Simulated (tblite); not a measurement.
Frequency calculation, with input and output: C$_{5}$H$_{9}$ClOSi$_{2}$

- system: C$_{5}$H$_{9}$ClOSi$_{2}$
- method: GFN2-xTB harmonic vibrations, gas phase (tblite 0.8.0)

It belongs to a series of runs on one base structure; here: H on C replaced by propynyl.

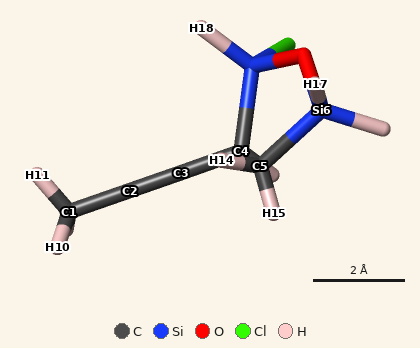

Fig. 1: The input geometry (stick view, seen at a tilt; atoms are numbered from 1 in the order of the input). Bond lengths as drawn: Cl–Si 2.00 Å, C–C 1.20 to 1.55 Å, C–H 1.09 to 1.10 Å, C–Si 1.91 to 1.92 Å, H–Si 1.45 to 1.46 Å and O–Si 1.63 to 1.65 Å.

**Results in brief**

| quantity | value |
| --- | --- |
| outcome | converged |
| total energy | −747.0647 eV |
| zero-point energy | 76.8620 kcal/mol |
| hardware | 1 CPU thread, shared host |
| wall time | 0.96 s |
| peak memory | 0.18 GiB |

**The input**
```
{"job": {"kind": "ir", "xc": "GFN2-xTB", "basis": "xTB"}, "charge": 0, "multiplicity": 1}
C     -3.703733     0.000883     0.250562
C     -2.271802     0.208433     0.199977
C     -1.088377     0.399980     0.174496
C      0.343923     0.587598     0.118740
C      0.958899    -0.126590    -1.107080
Si     2.794611    -0.466855    -0.717899
O      2.690399    -0.473959     0.926206
Si     1.302641    -0.039313     1.661852
Cl     1.708725     1.415604     2.972359
H     -4.082550    -0.252227    -0.739591
H     -3.941661    -0.810954     0.937879
H     -4.198171     0.909518     0.593286
H      0.534053     1.665733     0.023054
H      0.435886    -1.075644    -1.252087
H      0.788494     0.457044    -2.012042
H      3.695688     0.623666    -1.075305
H      3.257662    -1.798122    -1.079088
H      0.766552    -1.218478     2.318745
```

The first line tells a small driver script what to run in tblite; the rest is the geometry in Å.

Run as:
```bash
OMP_NUM_THREADS=1 python <driver script> task.json out
```

**The program's output**
```
mode    cm-1     km/mol
  1     -39.5      0.01
  2      46.3      0.56
  3      70.1      0.19
  4      83.9      1.87
  5     121.8      1.46
  6     156.8      1.32
  7     211.8     18.59
  8     248.0      2.91
  9     270.9      2.86
 10     319.7      8.03
 11     351.2      6.26
 12     369.2      6.04
 13     429.9      2.83
 14     476.7     22.27
 15     536.5     55.51
 16     583.2     42.17
 17     600.2     54.32
 18     637.4     17.03
 19     658.4     41.01
 20     669.3    491.11
 21     739.4     79.89
 22     766.0    305.53
 23     780.5     85.36
 24     802.4    227.83
 25     857.5     22.83
 26     934.8    373.45
 27    1015.2     19.76
 28    1026.4      4.31
 29    1030.3      9.39
 30    1070.4     36.06
 31    1175.4      1.92
 32    1209.4     63.41
 33    1221.9     10.44
 34    1287.0      8.69
 35    1392.2      1.58
 36    1460.7      4.57
 37    1460.9      4.28
 38    1482.4      4.21
 39    2293.5    294.02
 40    2330.8    266.17
 41    2345.1    272.57
 42    2410.8      0.55
 43    2876.7     51.30
 44    2957.6     33.33
 45    2990.8     24.17
 46    2997.6     28.87
 47    3000.2     27.32
 48    3008.8     38.96
```

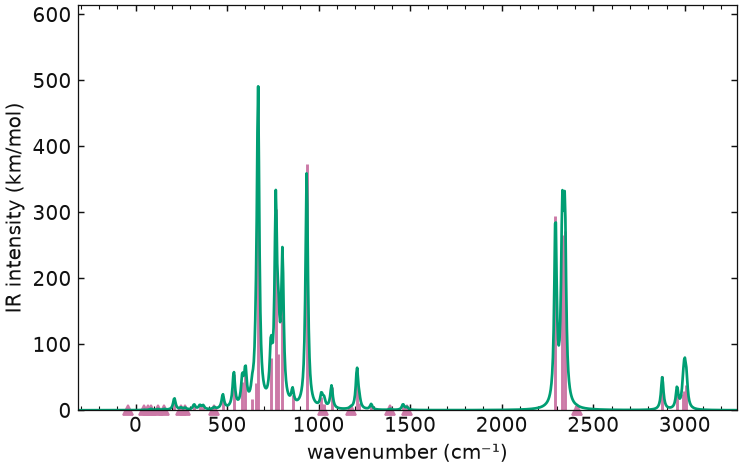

Fig. 2: Harmonic infrared spectrum, unscaled: sticks (degenerate modes added up, dark ones marked on the axis) with a Lorentzian envelope of 16 cm⁻¹ full width, scaled to the tallest stick; imaginary modes are drawn at negative wavenumbers. 48 modes from 40i to 3009 cm⁻¹, 1 imaginary beyond 8i (40i cm⁻¹): not a clean minimum; so soft a mode can be a shallow saddle, an incomplete relaxation or noise of the force constants. The strongest line is at 669 cm⁻¹ (491 km/mol).

Hardware used: one thread of Arm Neoverse V1. The machine was shared with other jobs.
